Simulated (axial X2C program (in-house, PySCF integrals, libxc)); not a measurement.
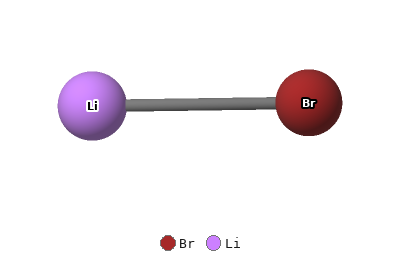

The molecule at the reference distance of 2.295 Å.

BrLi⁻: relativistic diatomic calculation

- system: BrLi⁻, single determinant with M_S = 1/2 and |Λ| = 0.
- method: PBE, spin-free X2C-1e, Br dyall-acv3z, Li dyall-av3z (cores contracted) (axial X2C program (in-house, PySCF integrals, libxc))

## The program's output
```
spin-free X2C-1e  PBE
basis functions 169  fitting functions 836  grid points 5085
iter        total energy     max residual
   1      -2613.601518467     8.34e-02
   2      -2613.603570714     5.27e-03
   3      -2613.603598842     1.44e-02
   4      -2613.603858063     5.77e-04
   5      -2613.603866549     4.44e-04
   6      -2613.603876415     4.61e-04
   7      -2613.603877991     1.54e-04
   8      -2613.603878926     2.01e-04
   9      -2613.603879731     1.38e-04
  10      -2613.603879908     3.22e-05
  11      -2613.603879941     1.89e-05
  12      -2613.603879949     1.03e-05
converged
one-electron -3689.71106178  Coulomb 1146.50756176  exact exchange 0.00000000  xc functional -94.61110199  nuclear repulsion 24.21072207
```

## The points of the curve

| R (Å) | E (hartree) | dipole (D; origin at the first atom, positive when the second is positive) | highest filled (eV) | lowest empty (eV) |
| --- | --- | --- | --- | --- |
| 1.997 | −2613.593162 | −11.37 | 0.90 | 1.25 |
| 2.088 | −2613.599414 | −11.08 | 0.89 | 1.26 |
| 2.157 | −2613.602101 | −10.87 | 0.88 | 1.27 |
| 2.226 | −2613.603474 | −10.64 | 0.87 | 1.28 |
| 2.295 | −2613.603880 | −10.42 | 0.86 | 1.29 |
| 2.375 | −2613.603405 | −10.15 | 0.84 | 1.30 |
| 2.456 | −2613.602209 | −9.88 | 0.82 | 1.31 |
| 2.559 | −2613.599964 | −9.54 | 0.79 | 1.32 |
| 2.685 | −2613.596570 | −9.13 | 0.74 | 1.33 |
| 2.869 | −2613.591125 | −8.55 | 0.67 | 1.35 |

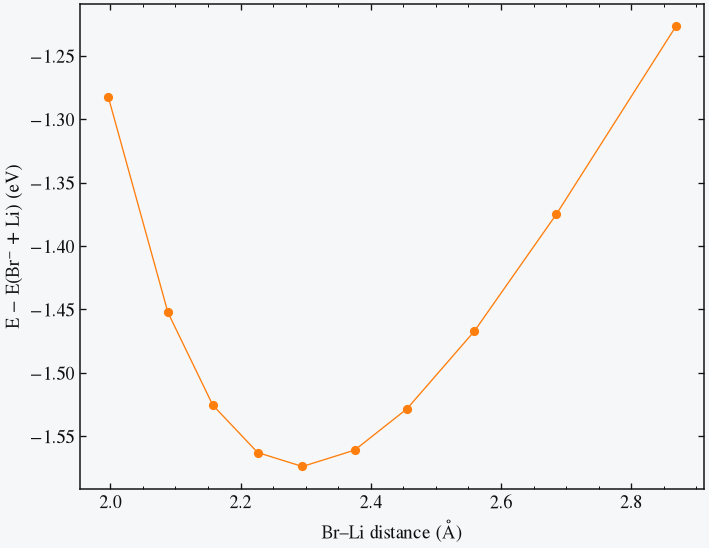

Energy at 10 bond lengths, for one set of occupations held fixed; the line joins the points. A polynomial of degree 6 through 9 points gives rₑ = 2.294 Å, ωₑ = 425.8 cm⁻¹, ωₑxₑ = 4.8 cm⁻¹ and Bₑ = 0.4973 cm⁻¹. The minimum lies 1.57 eV below Br⁻ + Li, each computed as one determinant at the same level.

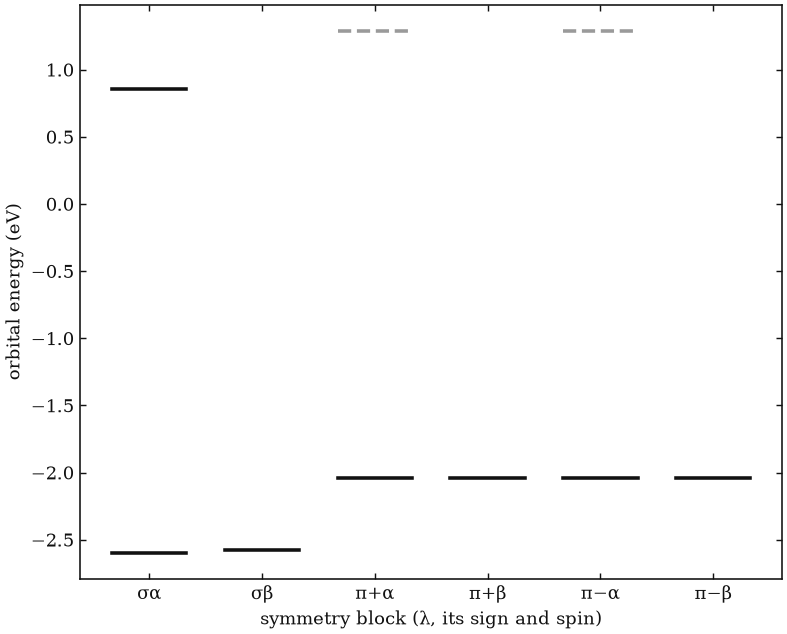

Orbital energies near the frontier at 2.29 Å, filled (solid) and empty (dashed); a label such as π−α means λ = −1 and α spin. The highest filled orbital (σα; 65 % Li s, 29 % Li p) lies at 0.86 eV, the lowest empty one (π+α; 100 % Li p) at 1.29 eV. A filled level above zero is held only by the finite basis .

## Input file
```
{"zs": [35, 3], "q": -1, "bas": ["dyall-acv3z", "dyall-av3z"], "levels": ["PBE0", "HF", "PBE"], "cc": true, "r0": 2.47, "thr": -2.0, "nmax": 90, "npts": 10, "nst": 2, "ntry": 6}
```

The line is the task of a batch: nuclear charges, charge, bases, the levels to run, a first guess of the distance and further settings. This report covers PBE without spin-orbit coupling. The log is that of the reference distance 2.295 Å.

The run was one of a batch that the task file lists, launched with:
```bash
python <driver script> task.json out
```

## Summary

| quantity | value |
| --- | --- |
| outcome | converged; a filled level lies above zero |
| bond length rₑ | 2.294 Å |
| ωₑ | 425.8 cm⁻¹ |
| energy at the minimum | −2613.60388 hartree |
| depth below the fragments | 1.57 eV |
| largest ⟨S²⟩ along the curve | 0.75 |
| hardware | 1 thread of Arm Neoverse V1, 24 GiB of memory available, shared host |
| wall time | 8.1 s |
| peak memory | 0.57 GiB |

## Remarks

The highest filled level (PBE, up to 0.90 eV) lies above zero. That is common for anions, where the functional's self-interaction leaves the outer electrons unbound; only the finite basis holds them, so such levels depend on it.
